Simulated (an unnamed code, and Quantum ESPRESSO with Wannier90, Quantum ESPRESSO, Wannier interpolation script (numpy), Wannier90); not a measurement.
## 1 ML V on Ta(001), 1 substrate layers: Hall conductivities by two programs

The same cell of 1 ML V on Ta(001), 1 substrate layers goes through two programs. Which numbers are robust?

Calculated with the unnamed code, and Quantum ESPRESSO with Wannier90; PBE, plane waves, spinors with spin–orbit coupling; Wannier interpolation.

### Step 1. Starting point

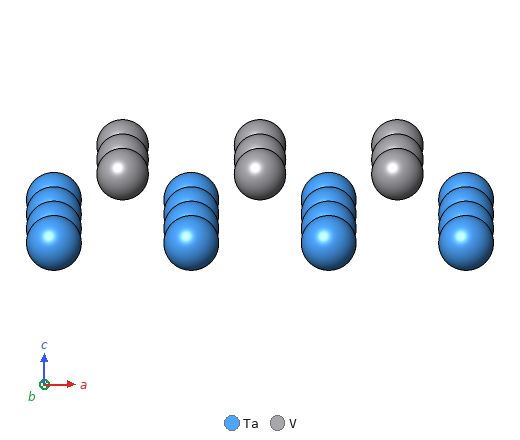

Start, viewed nearly edge on; tantalum blue, vanadium grey. 3×3×1 cells are drawn. Some periodic images of atoms are drawn too.

The cell holds 2 atoms: 1 Ta and 1 V. Cell: a = 3.303 Å, b = 3.303 Å, c = 15.490 Å, α = 90.0°, β = 90.0°, γ = 90.0°. pseudomorphic film on a typed substrate lattice, hard-sphere layer spacings, unrelaxed, 14 A of vacuum. Vacuum lies along c.

 

### Step 2. SCF on spinors, the unnamed code

Without spin–orbit coupling the anomalous Hall conductivity of a collinear magnet vanishes, so the run uses two-component states. It also sets the energy scale for the windows of the Wannier step. With the coupling on, the direction of the moments lowers the symmetry and decides which components may be finite. A path through the zone is solved too, as a test for the model.

Starting order: parallel moments, majority spin along (0.00, 0.00, 1.00).

input.yaml

```yaml
crystal:
  lattice:
    - [3.30256, 0.0, 0.0]
    - [0.0, 3.30256, 0.0]
    - [0.0, 0.0, 15.489875]
  atoms:
    - { symbol: Ta, position: [0.0, 0.0, 0.451908] }
    - { symbol: V, position: [0.5, 0.5, 0.548092], spin: 1.5, spin_axis: [0.0, 0.0, 1.0] }
kpoints:
  mp_grid: { grid: [6, 6, 1] }
  band_path:
    path: [[0.0, 0.0, 0.0], [0.0, 0.5, 0.0], [0.5, 0.5, 0.0], [0.0, 0.0, 0.0]]
    npoints: 15
scf:
  occupations: { method: fermi_dirac, width: 0.05 }
  n_extra_bands: 28
  max_iter: 120
  lower_state_search: "off"
hamiltonian:
  xc: pbe
  pseudopotentials: { kind: nc_fr }
magnetization:
  noncollinear: true
  spin_orbit: true
basis:
  ecutwfc: 910.0
output:
  write_bands: true
  eigenvalues: true
checkpoint:
  write: ck
```

Launch:

```console
dft run input.yaml --threads 4 --pin off --max-ram 9216MiB --backend cpu --events-out ev --progress --plain --runs-dir out
```

Numbers of over 12 decimals in the logs are rounded to 6 here.

The log of the run:

```text
Warning: basis.ecutwfc = 910 eV is below the records' recommended 1142.878222 eV, and the density's cutoff is lower with it unless basis.ecutrho_ratio is high enough to keep the records' density cutoff: compare with a run at a higher cutoff
scf.n_extra_bands = 28 over 26 filled bands (N_el = 26.0): the run solves 54 bands
Engine: dft, x86_64-unknown-linux-gnu
Pseudopotentials: kind: nc_fr
[...]
k-point 0: bands = [... 22 lower, 0.0816, 0.1880, 0.2381, 0.3164, 0.4512, 1.0919, 1.2746, 1.5436, ... 24 higher]
  k-point 1: bands = [... 22 lower, 0.0134, 0.0423, 0.1111, 0.2375, 0.6599, 0.8920, 1.3168, 1.4514, ... 24 higher]
  k-point 2: bands = [... 22 lower, -0.3096, -0.2606, -0.1473, -0.0270, 0.7294, 0.9263, 1.1085, 1.5216, ... 24 higher]
  k-point 9: bands = [... 22 lower, -0.5155, -0.3296, 0.8051, 0.9032, 1.3509, 1.6089, 1.7713, 1.9721, ... 24 higher]
[key lines of the parts left out:]
SCF converged after 19 iterations
Magnetization: |M| = 1.5845 μB,  M = (+0.0000, +0.0000, +1.5845) μB
Free energy (F): -3779.500268 eV
Fermi energy:    0.469353 eV
```

The job ended after 48 s (4 threads of Intel Xeon Platinum 8375C at 2.90GHz (Ice Lake), shared host; peak memory 2.1 GiB; 3.2 min of CPU time).

This step gave:

* Fermi energy: 0.4694 eV
* magnetization: 1.584 μB

The run ends ferromagnetic, in the typed pattern.

The cutoff lies under the one recommended for these potentials, to save time; total energies need not be converged at it.

### Step 3. The Wannier set

Hall sums need up to millions of k-points, far too many to solve directly. Wannier functions carry the Hamiltonian from a coarse mesh to any point. States in the frozen window are kept exactly on the mesh, and the wide outer window gives the s and p orbitals states to project on.

Trial orbitals: Ta 6s, Ta 6p, Ta 5d, V 4s, V 4p and V 3d (36 spinor functions). The windows are counted from the Fermi energy of the run before: outer to 38.0 eV above it, frozen to 3.0 eV.

input.yaml, the sections that differ from step 2:

```yaml
kpoints:
  mp_grid: { grid: [6, 6, 1] }
checkpoint:
  read: ck
  post_process_only: true
output:
  wannier:
    kmesh: [4, 4, 1]
    projections:
      - { species: Ta, l: s, shell: 6 }
      - { species: Ta, l: p, shell: 6 }
      - { species: Ta, l: d, shell: 5 }
      - { species: V, l: s, shell: 4 }
      - { species: V, l: p, shell: 4 }
      - { species: V, l: d, shell: 3 }
    seedname: w
    disentanglement: { window: [-5.14, 38.47], frozen_window: [-5.14, 3.47] }
# crystal, scf, hamiltonian, magnetization, basis: as in step 2
```

The log of the run:

```text
[...]
Ta: the file doesn't list 6p, so it is added from the neutral free atom
V: the file doesn't list 4p, so it is added from the neutral free atom
[...]
Crystal: 2 atoms, lattice volume = 168.947 Å³
Basis set: ecut = 910 eV, 10529 PW (Γ)
Bands: 54, of which v1, the nominal top of the filled ones, is band 26 counted from 1 (25 counted from 0)
Symmetry: 4 space group operations + 4 with time reversal
[...]
--- Band table (eV; the first three rows and the last of 10) ---
  k-point 0: bands = [... 22 lower, 0.0816, 0.1880, 0.2381, 0.3164, 0.4512, 1.0919, 1.2746, 1.5436, ... 24 higher]
  k-point 1: bands = [... 22 lower, 0.0134, 0.0423, 0.1111, 0.2375, 0.6599, 0.8920, 1.3168, 1.4514, ... 24 higher]
  k-point 2: bands = [... 22 lower, -0.3096, -0.2606, -0.1473, -0.0270, 0.7294, 0.9263, 1.1085, 1.5216, ... 24 higher]
  k-point 9: bands = [... 22 lower, -0.5155, -0.3296, 0.8051, 0.9032, 1.3509, 1.6089, 1.7713, 1.9721, ... 24 higher]
[key lines of the parts left out:]
Magnetization: |M| = 1.5845 μB,  M = (+0.0000, -0.0000, +1.5845) μB
Free energy (F): -3779.500268 eV
Fermi energy:    0.469353 eV
```

The job ended after 2.2 min (4 threads; peak memory 5.1 GiB).

The run warns that some states missed the solver's threshold; the test on the path below shows whether that reached the model.

The run wrote the overlaps, projections and energies for the next step.

### Step 4. Sums over the zone

Now the model is summed over the zone. Several meshes show the convergence; the finer ones use the symmetry of the state to skip equivalent points.

A script picks the subspace from the projections, lowers the spread by a short descent, and takes spin and orbital operators from the orthonormalised projections. Pairs of states closer than 0.02 eV are damped in the spin and orbital sums (the key broadening serves the optics alone). Meshes are rounded to multiples of the Wannier mesh, and the results are averaged over the point group, which imposes its zeros and equalities. The tops of the windows are set anew from the energies on the Wannier mesh. The cell holds 15.5 Å along the normal, vacuum included. Logs give S/cm of that cell; tables and results give the sheet's conductance, and components with a current or field along the normal have no meaning. The axis is that of the majority spin, which the programs print as a positive magnetization.

berry.in

```
seed = w
model = projections
fermi_energy = 0.46935
temperature = 200
threads = 4
electrons = 10
moments = -0.000 -0.000 -0.300  0.000 0.000 1.799
meshes = 48 48 1  104 104 1  160 160 1
reduce_mesh = true
outer_window = -5.14 38.38
frozen_window = -5.14 3.47
subspace_iterations = 15
spread_steps = 150
start = atomic
broadening = 0.05
plane = -0.5 -0.5 -0.0  1 0 0  0 1 0
plane_points = 61
node_window = 0.2
node_mesh = 14
tight_binding_limit = true
bands_file = bands.tsv
path = 0 0 0  0 0.5 0  0.5 0.5 0  0 0 0
check_window = 1.5
```

Launch:

```console
python berry.py berry.in
```

The log of the run:

```text
Wannier interpolation of Berry-phase quantities

 bands 230, functions 36, k-points 16 (4 4 1), neighbours 6
 states in the outer window: 185 to 213; frozen: 20 to 22
 subspace: Omega_I = 35.6941 A^2 after 15 iterations; least singular value of the projections 1.09e-01; spread descent 41 steps; share on the trial orbitals 0.9562
 total spread 50.2687 A^2
   n      centre (A)                     spread (A^2)
   1    0.0000    0.0000    7.8147     1.2559
   2    0.0000    0.0000    7.8099     1.2932
   3    0.0000    0.0000    5.6380     1.7906
   4    0.0000    0.0000    5.6290     1.7751
   5    0.0000    0.0000    6.4063     1.9833
   6    0.0000    0.0000    6.3847     1.9840
[...]
sums are averaged over 8 operations of the point group (4 with time reversal)
 Fermi level of the model for 10 electrons at 200 K: 0.4952 eV (+26 meV from the typed one)

 bands on the path within 1.5 eV of the Fermi level: miss against the run's own, r.m.s. 23.9 meV, largest 128 meV (980 levels)
 model ready after 6 s

 anomalous Hall conductivity at the Fermi level (S/cm)
   mesh            T = 0: yz          zx          xy    |  T: yz          zx          xy       seconds   points summed
   48   48    1          0.0         0.0      -166.9  |         0.0         0.0      -125.5       1.3      2304
  104  104    1          0.0         0.0       -81.2  |         0.0         0.0      -110.6       1.0      1680
  160  160    1          0.0         0.0       -94.5  |         0.0         0.0      -109.2       2.1      3696
 mesh 48 48 1: spin Hall z:xy x:yz y:zx     -30.1      -3.4     -37.3; orbital    1163.8      83.9     553.4; Nernst   0.000   0.000  -0.826
 mesh 104 104 1: spin Hall z:xy x:yz y:zx     -27.1      -3.6     -37.0; orbital    1169.5      84.3     552.4; Nernst   0.000   0.000  -0.966
 mesh 160 160 1: spin Hall z:xy x:yz y:zx     -26.6      -3.6     -37.0; orbital    1169.5      84.3     552.3; Nernst   0.000   0.000  -0.953
 without the off-diagonal position elements, mesh 104 104 1, at T:         0.0         0.0      -113.4
 largest part removed by the averaging on the shifted mesh 48 48 1 (noise of model and mesh): ahc 0, shc 1, ohc 9

 at the Fermi level, T = 200 K: states below 10.000, density of states 1.577 /eV a cell
 anomalous Nernst conductivity yz zx xy (A/(m K)):     0.000     0.000    -0.953
 plasma energies xx yy zz (eV):    1.878    1.878    0.000
 spin moment of the model (muB):    0.000    0.000    1.643
 orbital moment about the atoms (muB):   0.0000   0.0000  -0.0440
 spin Hall conductivity ((hbar/e) S/cm); rows current, columns field
   x         0.0        0.0        0.0
             0.0        0.0       -3.6
             0.0       37.0        0.0
   y         0.0        0.0        3.6
             0.0        0.0        0.0
           -37.0        0.0        0.0
   z         0.0      -26.6        0.0
            26.6        0.0        0.0
             0.0        0.0        0.0
 orbital (atom-centred) Hall conductivity ((hbar/e) S/cm); rows current, columns field
   x         0.0        0.0        0.0
             0.0        0.0       84.3
             0.0     -552.3        0.0
   y         0.0        0.0      -84.3
             0.0        0.0        0.0
           552.3        0.0        0.0
   z         0.0     1169.5        0.0
         -1169.5        0.0        0.0
             0.0        0.0        0.0
 Berry curvature dipole D_ab:   0.0000   0.0192   0.0000  -0.0192   0.0000   0.0000   0.0000   0.0000   0.0000

[...]
curvature map on 61 x 61 points: largest |Omega| x y z (A^2)       20.1       20.1      411.7

 touching points of neighbouring bands within 0.2 eV: 0 found (0 s; the search isn't exhaustive)
    k (fractional)              lower band  E-EF (eV)  Chern number

 done after 13 s
```

The job ended after 14 s (4 threads; peak memory 0.42 GiB; 30 s of CPU time).

Counting electrons on the dense mesh moves the Fermi energy by +26 meV from the typed one; the mesh and smearing of the self-consistent run and the miss of the model all enter. All sums of the script use the moved value.

The model follows the run's bands within 1.5 eV of the Fermi energy to 24 meV r.m.s. and 128 meV at worst, inside the 50 and 400 meV that were set as limits.

On the meshes from coarse to fine the Hall conductance at 200 K reads -0.502, -0.442 and -0.437 e²/h. The last step changes it by about 1 %.

On the meshes from coarse to fine the spin Hall component z:xy at 200 K reads -0.120, -0.108 and -0.106 (hbar/e) e²/h. The value is small, and the last step changes it by about 0.002.

T = 200 K, mesh [160, 160, 1]. The anomalous Hall conductivity, xy by shift of the Fermi energy, zero at the neutral filling:

```
shift of the Fermi energy (eV)  anomalous Hall conductivity, xy (e²/h)
                         -1.50                                  -0.016
                         -1.25                                  -0.286
                         -1.00                                   -2.28
                         -0.75                                  -0.279
                         -0.50                                    1.11
                         -0.25                                  -0.907
                          0.00                                  -0.437
                          0.25                                   0.688
                          0.50                                   -1.06
                          0.75                                    1.84
                          1.00                                    2.19
                          1.25                                   0.194
                          1.50                                   0.558
```

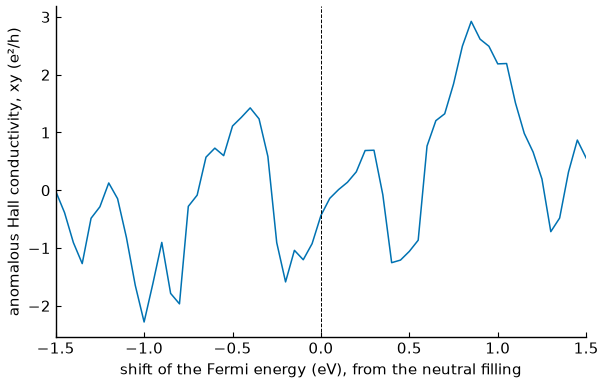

Anomalous Hall conductivity, xy, plotted against shift of the Fermi energy.

T = 200 K, mesh [160, 160, 1]. Spin Hall conductivity, z:xy against shift of the Fermi energy, zero at the neutral filling:

```
shift of the Fermi energy (eV)  spin Hall conductivity, z:xy ((hbar/e) e²/h)
                         -1.50                                         0.122
                         -1.25                                         0.202
                         -1.00                                         0.653
                         -0.75                                         0.347
                         -0.50                                        -0.381
                         -0.25                                         0.217
                          0.00                                        -0.106
                          0.25                                        -0.068
                          0.50                                         0.136
                          0.75                                        -0.124
                          1.00                                         0.051
                          1.25                                        -0.436
                          1.50                                         -0.02
```

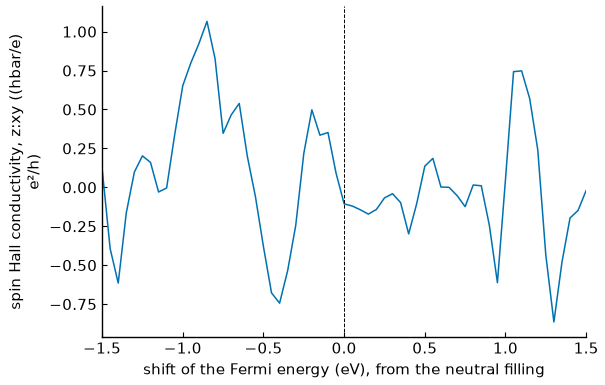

Spin Hall conductivity, z:xy, plotted against shift of the Fermi energy.

### Step 5. Self-consistent run, Quantum ESPRESSO

The second program starts from the same cell and the same pattern of moments (typed as fractions of the valence charge, somewhat larger).

Starting order: parallel moments, majority spin along (0.00, 0.00, 1.00).

scf.in

```
&control
  calculation = 'scf', prefix = 'w', outdir = './tmp', pseudo_dir = './pseudo'
/
&system
  ibrav = 0, nat = 2, ntyp = 2
  ecutwfc = 71
  occupations = 'smearing', smearing = 'fd', degauss = 0.003675
  nbnd = 55
  noncolin = .true., lspinorb = .true.
  starting_magnetization(2) = 0.173, angle1(2) = 0.0000, angle2(2) = 0.0000
/
&electrons
  conv_thr = 1e-09, mixing_beta = 0.4, mixing_mode = 'plain', electron_maxstep = 100
/
CELL_PARAMETERS angstrom
 3.30256000 0.00000000 0.00000000
 0.00000000 3.30256000 0.00000000
 0.00000000 0.00000000 15.48987500
ATOMIC_SPECIES
 Ta 1.0 Ta.upf
 V 1.0 V.upf
ATOMIC_POSITIONS crystal
 Ta 0.00000000 0.00000000 0.45190800
 V 0.50000000 0.50000000 0.54809200
K_POINTS automatic
 6 6 1 0 0 0
```

Launch:

```console
OMP_NUM_THREADS=1 mpirun -n 4 pw.x -nk 4 -in scf.in > scf.out
```

The log of the run:

```text
[excerpt: banner, timings and solver notes left out]
Program PWSCF v.7.5 starts
     bravais-lattice index     =            0
     lattice parameter (alat)  =       6.2409  a.u.
     unit-cell volume          =    1140.1079 (a.u.)^3
     number of atoms/cell      =            2
     number of atomic types    =            2
     number of electrons       =        26.00
     number of Kohn-Sham states=           55
[...]
Called by *egterg:
     Called by h_psi:
     General routines
     Parallel routines
=------------------------------------------------------------------------------=
   JOB DONE.
=------------------------------------------------------------------------------=
=------------------------------------------------------------------------------=
   JOB DONE.
=------------------------------------------------------------------------------=
[key lines of the parts left out:]
total magnetization       =    -0.00    -0.00     1.58 Bohr mag/cell
!    total energy              =    -277.79018294 Ry
the Fermi energy is     0.4701 ev
convergence has been achieved in  60 iterations
```

This step gave:

* Fermi energy: 0.4701 eV
* magnetization: 0, 0, 1.58 μB
* absolute magnetization: 3.11 μB

The run ends ferromagnetic, in the typed pattern.

### Step 6. States on the Wannier mesh

This interface needs every point of a uniform mesh, without symmetry, and many empty states for the outer window.

nscf.in

```
&control
  calculation = 'nscf', prefix = 'w', outdir = './tmp', pseudo_dir = './pseudo', verbosity = 'low'
/
&system
  ibrav = 0, nat = 2, ntyp = 2
  ecutwfc = 71
  occupations = 'smearing', smearing = 'fd', degauss = 0.003675
  nbnd = 176
  noncolin = .true., lspinorb = .true.
  starting_magnetization(2) = 0.173, angle1(2) = 0.0000, angle2(2) = 0.0000
  nosym = .true., noinv = .true.
/
&electrons
  conv_thr = 1e-09, mixing_beta = 0.4, mixing_mode = 'plain', electron_maxstep = 100, diago_full_acc = .true.
/
CELL_PARAMETERS angstrom
 3.30256000 0.00000000 0.00000000
 0.00000000 3.30256000 0.00000000
 0.00000000 0.00000000 15.48987500
ATOMIC_SPECIES
 Ta 1.0 Ta.upf
 V 1.0 V.upf
ATOMIC_POSITIONS crystal
 Ta 0.00000000 0.00000000 0.45190800
 V 0.50000000 0.50000000 0.54809200
K_POINTS crystal
16
 0.0000000000 0.0000000000 0.0000000000 0.06250000
 0.0000000000 0.2500000000 0.0000000000 0.06250000
 0.0000000000 0.5000000000 0.0000000000 0.06250000
 ... (the rest of the uniform mesh)
```

Launch:

```console
OMP_NUM_THREADS=1 mpirun -n 4 pw.x -nk 4 -in nscf.in > nscf.out
```

The log of the run:

```text
[excerpt: banner, timings and solver notes left out]
[banner, memory and clock lines left out]
     bravais-lattice index     =            0
     lattice parameter (alat)  =       6.2409  a.u.
     unit-cell volume          =    1140.1079 (a.u.)^3
     number of atoms/cell      =            2
     number of atomic types    =            2
     number of electrons       =        26.00
     number of Kohn-Sham states=          176
     kinetic-energy cutoff     =      71.0000  Ry
     charge density cutoff     =     284.0000  Ry
[...]
26.7886  26.9173  26.9409  26.9669  27.3295  27.4118  27.4535  27.4964
    27.7302  27.7808  28.5309  28.6224  28.8297  28.8415  28.8720  28.9255
    28.9943  29.1783  29.6176  29.6829  29.8722  29.9245  30.0156  30.1368
    30.3248  30.6314  30.7412  30.7624  31.3921  31.4137  31.5269  31.6286
    31.6818  31.7034  32.0419  32.1002  32.1156  32.1532  32.7027  32.7834
     the Fermi energy is     0.4993 ev
     (compare with:     0.4701 eV, computed in scf)
     XML data file, pseudopotentials, collected wavefunctions
```

### Step 7. Overlaps, projections and spin matrices

Overlaps between neighbouring points give spreads and the position operator; the spin matrices serve the spin current.

pw2wan.in

```
&inputpp
  outdir = './tmp', prefix = 'w', seedname = 'w'
  write_mmn = .true., write_amn = .true., write_spn = .true., spn_formatted = .true.
/
```

Launch:

```console
OMP_NUM_THREADS=1 mpirun -n 4 pw2wannier90.x -in pw2wan.in > pw2wannier90.out
```

The log of the run:

```text
[excerpt: banner, timings and solver notes left out]
[banner, memory and clock lines left out]
     Reading nscf_save data
     ./tmp/w.save/
     IMPORTANT: XC functional enforced from input :
     Exchange-correlation= PBE
                           (   1   4   3   4   0   0   0)
     Any further DFT definition will be discarded
     Please, verify this is what you really want
     Reading collected, re-writing distributed wavefunctions
      Spin CASE ( non-collinear )
  Wannier mode is: standalone
  -----------------
  *** Reading nnkp
  -----------------
[...]
0.000000    0.000000    2.119577  1  1  1    1.000000
[... cut ...]
  *** Compute  A projections
  Number of local k points =       16
  AMN calculated
  ---------------
  *** Compute  M
  ---------------
  Number of local k points =       16
  MMN calculated
  ------------------
  *** Compute  Spin
  ------------------
  Number of local k points =       16
  SPIN calculated
  *** Orbital terms are not computed
  *** SHC terms are not computed
  ----------------
  *** Write bands
  ----------------
  *** Plot info is not printed
  *** Parity info is not printed
  ------------
  *** Stop pp
  ------------
     Internal routines:
     Internal routines:
```

[end of part 1 of 2]

[Logs and program files are shortened in this print: banners, set-up blocks, solver, clock and traceback lines can be left out without a mark of their own.]

[Logs are printed without paths, hosts, clocks, repeated set-up lines and the standing remarks that a program may print on its own settings, such as how far it seeks lower states.]

[Hosts, paths, dates, database ids (printed as entryN), source tags and the programs' standing remarks are cut or masked in the printed files.]

[Where a cell is said to come from a database of computed structures, the database is the Materials Project.]

[Lattice constants of own cells that a recipe calls measured were typed without a cited source.]
